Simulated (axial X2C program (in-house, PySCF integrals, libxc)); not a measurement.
Energy from the atoms of AtB⁺ without and with spin-orbit coupling, each for the lowest determinant of its search; each curve counts from its own atoms. Two-component run: Diatomic molecule, all-electron two-component X2C with atomic mean field, collinear spin, one determinant with the occupation by ω held, energies from the lowest atomic determinants, closed shells restricted. Computed with an in-house axial X2C program; basis dyall-cv3z and dyall-v3z; with the Gaunt term; method PBE0; charged fragment B+; Ω = 1/2. The other run uses one-electron spin-free X2C with complex orbitals, without the two-electron relativistic terms, so the difference isn't spin-orbit coupling alone; electrons beyond closed shells σ↑. Splines pass through the computed points, which are marked.

Methods: two-component and spin-free.

> Order the curves at 1.84 Å, where they differ most.

spin-free −2.58, two-component −1.86 eV, from lowest to highest.

> Give the computed values.

In eV:
| bond length (Å) | two-component | spin-free |
| --- | --- | --- |
| 1.84 | −1.86 | −2.58 |
| 1.92 | −2.34 | −3.02 |
| 1.99 | −2.54 | −3.18 |
| 2.05 | −2.63 | −3.22 |
| 2.11 | −2.65 | −3.19 |
| 2.19 | −2.61 | −3.07 |
| 2.26 | −2.52 | −2.90 |
| 2.36 | −2.37 | −2.64 |
| 2.47 | −2.17 | −2.30 |
| 2.64 | −1.90 | −1.83 |

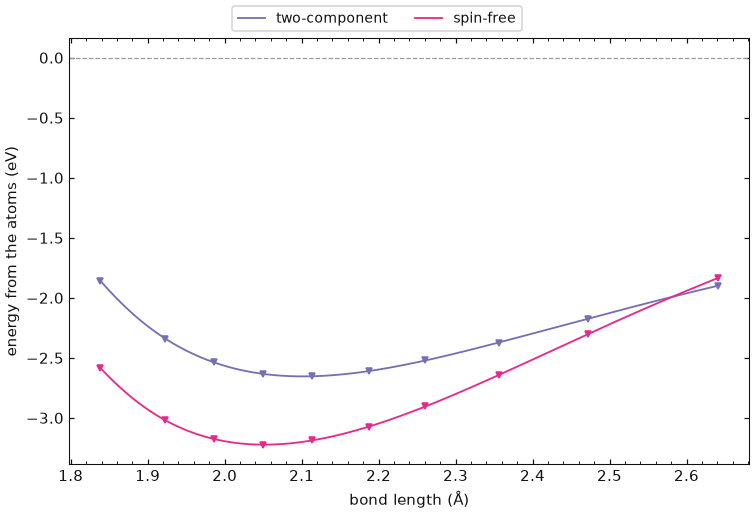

Caveats, for all or some of the runs: functional without a current term on a determinant with orbital currents, of the molecule or an atom.

Time and hardware: of two timed runs behind this (inputs of 2 atoms), the shorter took 8.2 s of wall time and the longer 13 s, on one thread of Intel Xeon Platinum 8581C (Emerald Rapids). The hosts were shared with other jobs, which can slow a run.
